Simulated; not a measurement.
**Nudged elastic band of AlH$_{2}$ClF$_{2}$**

AlH$_{2}$ClF$_{2}$, computed with RKS PBE0-D4/def2-SVP.

It belongs to a series of runs on one base structure; here: band between the two ends. Figures and captions count atoms from 1; the log counts them from 0 in places.

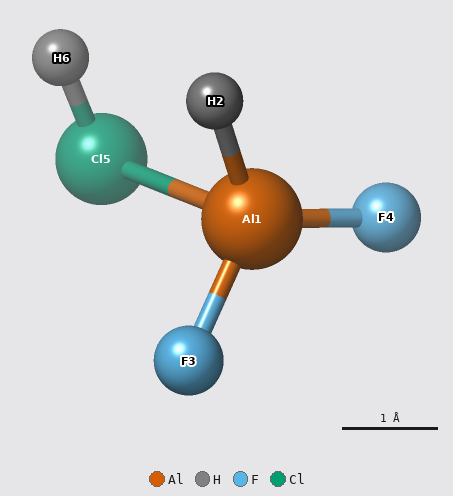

Figure 1. The structure as given in the input (ball-and-stick view, seen at a tilt; atoms are numbered from 1 in the order of the input). Sticks mark near contacts.

### Input
```yaml
crystal:
  periodic: [false, false, false]
  atoms:
    - { symbol: Al, position_ang: [0.002962, 0.125203, 0.057463] }
    - { symbol: H, position_ang: [-0.002361, 0.742069, 1.50403] }
    - { symbol: F, position_ang: [1.413891, 0.075303, -0.821513] }
    - { symbol: F, position_ang: [-1.417038, -0.001583, -0.798894] }
    - { symbol: Cl, position_ang: [0.0765, -2.331009, 0.890093] }
    - { symbol: H, position_ang: [0.075145, -1.990785, 2.136821] }
basis:
  gaussian: { orbitals: def2-SVP }
hamiltonian:
  xc: pbe0
  dispersion: d4
neb:
  order_check: false
  images: 5
  f_tol: 0.03
  max_iterations: 60
  final_atoms:
    - { symbol: Al, position_ang: [0.02363085, -0.6667042, -0.14012079] }
    - { symbol: H, position_ang: [0.00462567, 0.25670469, 1.79893304] }
    - { symbol: F, position_ang: [1.41913319, 0.14740051, -0.48391078] }
    - { symbol: F, position_ang: [-1.41675899, 0.07712491, -0.45749495] }
    - { symbol: Cl, position_ang: [0.07904874, -2.70535915, 0.26790448] }
    - { symbol: H, position_ang: [0.03941954, -0.48996876, 1.98268901] }
  initial_path:
    images:
      - { positions_ang: [[0.002962, 0.125203, 0.057463], [-0.002361, 0.742069, 1.50403], [1.413891, 0.075303, -0.821513], [-1.417038, -0.001583, -0.798894], [0.0765, -2.331009, 0.890093], [0.075145, -1.990785, 2.136821]] }
      - { positions_ang: [[0.00083003, 0.08532819, 0.04051365], [-0.00040864, 0.48924624, 1.64151198], [1.42825545, 0.05674207, -0.82887005], [-1.43468666, 0.00260577, -0.81028364], [0.08841252, -2.35457935, 0.85217905], [0.0666963, -1.66014493, 2.07294902]] }
      - { positions_ang: [[-0.00130195, 0.04545339, 0.0235643], [0.00154373, 0.23642348, 1.77899395], [1.44261991, 0.03818114, -0.83622711], [-1.45233532, 0.00679455, -0.82167328], [0.10032504, -2.37814971, 0.8142651], [0.05824759, -1.32950485, 2.00907704]] }
      - { positions_ang: [[-0.00343392, 0.00557858, 0.00661495], [0.00349609, -0.01639928, 1.91647593], [1.45698436, 0.01962022, -0.84358416], [-1.46998398, 0.01098332, -0.83306293], [0.11223756, -2.40172006, 0.77635115], [0.04979889, -0.99886478, 1.94520505]] }
      - { positions_ang: [[0.00558767, -0.21851568, -0.04229696], [0.00387262, 0.07463538, 1.87729496], [1.4443673, 0.06221365, -0.72369303], [-1.45224232, 0.03303052, -0.7078736], [0.10117462, -2.50293309, 0.60686893], [0.0463391, -0.82923277, 1.95769971]] }
      - { positions_ang: [[0.01460926, -0.44260994, -0.09120887], [0.00424915, 0.16567003, 1.838114], [1.43175025, 0.10480708, -0.60380191], [-1.43450065, 0.05507771, -0.58268428], [0.09011168, -2.60414612, 0.4373867], [0.04287932, -0.65960077, 1.97019436]] }
      - { positions_ang: [[0.02363085, -0.6667042, -0.14012079], [0.00462567, 0.25670469, 1.79893304], [1.41913319, 0.14740051, -0.48391078], [-1.41675899, 0.07712491, -0.45749495], [0.07904874, -2.70535915, 0.26790448], [0.03941954, -0.48996876, 1.98268901]] }
```

Run on 1 thread of Arm Neoverse V2, 24 GiB of memory available, shared host.

Run as:
```bash
dft run input.yaml --threads 1 --pin off --max-ram 2048MiB --backend cpu --events-out ev --progress --plain --runs-dir out
```

### Log
```
Engine: dft, aarch64-unknown-linux-gnu
Functional definition: PBE0
  parameter a = 0.25
  parameter kappa = 0.804
  parameter beta = 0.06672455060314922
  exchange = (1 - a)*pbe_x(kappa = kappa, mu = beta*pi^2/3) + a*exact_x
  correlation = pbe_c(beta = beta)
723 factors; integrals over basis functions are off by at most 3.0e-4 eV
mean field evaluation 1: about -24563.6123 eV, gradient 4.7e1 eV
mean field evaluation 2: about -24558.5497 eV, gradient 7.6e1 eV
mean field evaluation 4: about -24567.1738 eV, gradient 5.0e-1 eV
mean field evaluation 8: about -24567.1895 eV, gradient 1.8e-2 eV
mean field -24567.18945502 eV, -902.8275602329 hartree, gradient 4.0e-5 eV, S^2 0.000000; 0 other end points of the search recorded, 0 dependent functions left out
the calculation of the forces begins
reference -24567.18948354 eV, -902.8275612810 hartree; 25, 25 occupied and 49, 49 virtual orbitals, 723 factors
725 factors; integrals over basis functions are off by at most 7.3e-4 eV
mean field evaluation 16: about -24564.7935 eV, gradient 4.7e1 eV
mean field -24568.27767714 eV, -902.8675516583 hartree, gradient 3.9e-5 eV, S^2 0.000000; 0 other end points of the search recorded, 0 dependent functions left out
[... from here on the field's lines of each further geometry are left out, up to the last ...]
NEB iter   1: max|band force component| = 3.401e0 eV/Å  barrier→ = 1.1080 eV  barrier← = 2.2004 eV  Δτ_max = 0.2000 Å  (171 SCF iters)
NEB iter   2: max|band force component| = 1.484e0 eV/Å  barrier→ = 0.3592 eV  barrier← = 1.4515 eV  Δτ_max = 0.2000 Å  (160 SCF iters)
NEB iter   3: max|band force component| = 1.910e0 eV/Å  barrier→ = 0.4846 eV  barrier← = 1.5769 eV  Δτ_max = 0.0962 Å  (139 SCF iters)
NEB iter   4: max|band force component| = 5.501e-1 eV/Å  barrier→ = 0.2444 eV  barrier← = 1.3367 eV  Δτ_max = 0.0507 Å  (137 SCF iters)
NEB iter   5: max|band force component| = 4.558e-1 eV/Å  barrier→ = 0.2375 eV  barrier← = 1.3298 eV  CI = image 3  Δτ_max = 0.0853 Å  (139 SCF iters)
NEB iter   6: max|band force component| = 4.177e-1 eV/Å  barrier→ = 0.2585 eV  barrier← = 1.3508 eV  CI = image 3  Δτ_max = 0.0179 Å  (137 SCF iters)
NEB iter   7: max|band force component| = 3.201e-1 eV/Å  barrier→ = 0.2531 eV  barrier← = 1.3454 eV  CI = image 3  Δτ_max = 0.0235 Å  (136 SCF iters)
NEB iter   8: max|band force component| = 1.299e-1 eV/Å  barrier→ = 0.2469 eV  barrier← = 1.3392 eV  CI = image 3  Δτ_max = 0.0174 Å  (129 SCF iters)
NEB iter   9: max|band force component| = 7.578e-2 eV/Å  barrier→ = 0.2433 eV  barrier← = 1.3356 eV  CI = image 3  Δτ_max = 0.0116 Å  (128 SCF iters)
the calculation of the forces begins
reference -24568.16605101 eV, -902.8634494735 hartree; 25, 25 occupied and 49, 49 virtual orbitals, 725 factors
725 factors; integrals over basis functions are off by at most 1.2e-3 eV
mean field evaluation 480: about -24566.9438 eV, gradient 1.9e-1 eV
mean field -24566.94387952 eV, -902.8185354998 hartree, gradient 1.1e-5 eV, S^2 0.000000; 1 other end points of the search recorded, 0 dependent functions left out
the calculation of the forces begins
reference -24566.94390797 eV, -902.8185365453 hartree; 25, 25 occupied and 49, 49 virtual orbitals, 725 factors
NEB iter  10: max|band force component| = 2.718e-2 eV/Å  barrier→ = 0.2422 eV  barrier← = 1.3345 eV  CI = image 3  Δτ_max = 0.0000 Å  (243 SCF iters)
```

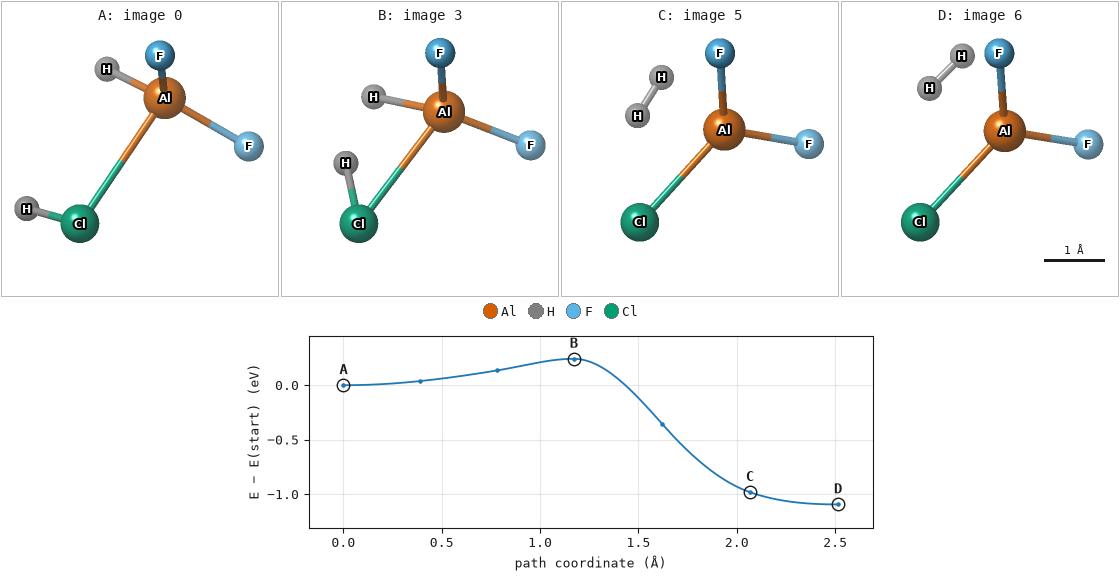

Figure 2. Images of the last band (counted from 0; ball-and-stick, seen at a tilt) above the energy along the path; the line is a cubic interpolation that uses the forces. The highest image is number 3, 0.242 eV above the start and 1.334 eV above the end (the climbing image); the end lies 1.092 eV below the start. The path is 2.51 Å long. The band converged in 10 iterations.

```
Total energy: -24567.03196163 eV, -902.8217724575 hartree
Atom 0 at     0.010172    -0.156453     0.063221 Å, force     0.002719     0.009888     0.020591 eV/Å
Atom 1 at     0.015591     0.139809     1.681429 Å, force    -0.000262    -0.000108    -0.022579 eV/Å
Atom 2 at     1.436963     0.126155    -0.726325 Å, force    -0.002435     0.004205    -0.000009 eV/Å
Atom 3 at    -1.441224     0.054047    -0.703621 Å, force     0.001435     0.001656     0.000788 eV/Å
Atom 4 at     0.076414    -2.369400     0.935913 Å, force    -0.001080    -0.025545     0.002444 eV/Å
Atom 5 at     0.051182    -1.174961     1.717384 Å, force    -0.000377     0.009903    -0.001235 eV/Å
Dipole moment:     0.008335    -0.191074     0.469592 e Å
this run last wrote the band of iteration 10 to [file]
```

### The last band as extended XYZ (Å, eV, eV/Å)
```
6
Properties=species:S:1:pos:R:3:forces:R:3 image=0 energy=-24567.27411
Al    0.0030    0.1252    0.0575   -0.0001  -0.0007  -0.0026
H    -0.0024    0.7421    1.5040    0.0001   0.0001   0.0027
F     1.4139    0.0753   -0.8215   -0.0004  -0.0002  -0.0002
F    -1.4170   -0.0016   -0.7989    0.0004  -0.0001  -0.0003
Cl    0.0765   -2.3310    0.8901    0.0000   0.0012   0.0003
H     0.0751   -1.9908    2.1368    0.0000  -0.0003   0.0002
6
Properties=species:S:1:pos:R:3:forces:R:3 image=1 energy=-24567.23599
Al    0.0044    0.0540    0.0608   -0.0004   0.0507   0.0068
H     0.0034    0.5250    1.5655   -0.0023   0.0890  -0.0224
F     1.4210    0.0937   -0.8071   -0.0082  -0.0099  -0.0209
F    -1.4254    0.0177   -0.7852    0.0076  -0.0102  -0.0216
Cl    0.0769   -2.3648    0.9094   -0.0008   0.0174  -0.0148
H     0.0689   -1.7063    2.0245    0.0042  -0.1370   0.0729
6
Properties=species:S:1:pos:R:3:forces:R:3 image=2 energy=-24567.13893
Al    0.0065   -0.0173    0.0739   -0.0012   0.0865  -0.0031
H     0.0091    0.3339    1.6239   -0.0035   0.1551  -0.0341
F     1.4297    0.1030   -0.7701   -0.0114  -0.0023  -0.0302
F    -1.4341    0.0280   -0.7474    0.0096  -0.0030  -0.0316
Cl    0.0778   -2.3894    0.9399    0.0003  -0.0255  -0.0069
H     0.0600   -1.4389    1.8479    0.0063  -0.2108   0.1059
6
Properties=species:S:1:pos:R:3:forces:R:3 image=3 energy=-24567.03193
Al    0.0102   -0.1565    0.0632    0.0027   0.0099   0.0206
H     0.0156    0.1398    1.6814   -0.0003  -0.0001  -0.0226
F     1.4370    0.1262   -0.7263   -0.0024   0.0042   0.0000
F    -1.4412    0.0540   -0.7036    0.0014   0.0017   0.0008
Cl    0.0764   -2.3694    0.9359   -0.0011  -0.0255   0.0024
H     0.0512   -1.1750    1.7174   -0.0004   0.0099  -0.0012
6
Properties=species:S:1:pos:R:3:forces:R:3 image=4 energy=-24567.62516
Al    0.0153   -0.3703   -0.0084    0.0294  -1.1194  -0.3737
H     0.0188    0.0168    1.7679    0.0183  -0.5320   0.3614
F     1.4274    0.1726   -0.6713   -0.0230   0.1353   0.2014
F    -1.4316    0.1019   -0.6504    0.0205   0.1309   0.2043
Cl    0.0761   -2.4237    0.7711   -0.0022  -0.2413  -0.6616
H     0.0432   -0.8781    1.7592   -0.0428   1.6265   0.2682
6
Properties=species:S:1:pos:R:3:forces:R:3 image=5 energy=-24568.25402
Al    0.0199   -0.5599   -0.1101    0.0096  -0.2832  -0.1528
H     0.0149    0.1039    1.8322   -0.0026   0.1515   0.0836
F     1.4132    0.1898   -0.5854   -0.0162   0.0008   0.1092
F    -1.4160    0.1189   -0.5650    0.0185  -0.0036   0.1114
Cl    0.0785   -2.5587    0.5302   -0.0003  -0.1945  -0.3137
H     0.0386   -0.6749    1.8661   -0.0089   0.3290   0.1624
6
Properties=species:S:1:pos:R:3:forces:R:3 image=6 energy=-24568.36642
Al    0.0236   -0.6667   -0.1401   -0.0011   0.0034  -0.0024
H     0.0046    0.2567    1.7989   -0.0010   0.0136   0.0047
F     1.4191    0.1474   -0.4839   -0.0096  -0.0053   0.0017
F    -1.4168    0.0771   -0.4575    0.0109  -0.0048   0.0019
Cl    0.0790   -2.7054    0.2679    0.0001   0.0042  -0.0009
H     0.0394   -0.4900    1.9827    0.0007  -0.0110  -0.0050
```

### Results in brief

```json
{"quantity": "outcome", "value": "converged"}
{"quantity": "highest image above the start", "value": "0.242 eV"}
{"quantity": "highest image above the end", "value": "1.335 eV"}
{"quantity": "wall time", "value": "1.9 min"}
{"quantity": "peak memory", "value": "0.13 GiB"}
```

Whether the highest image is a saddle point, and of what order, was not checked.
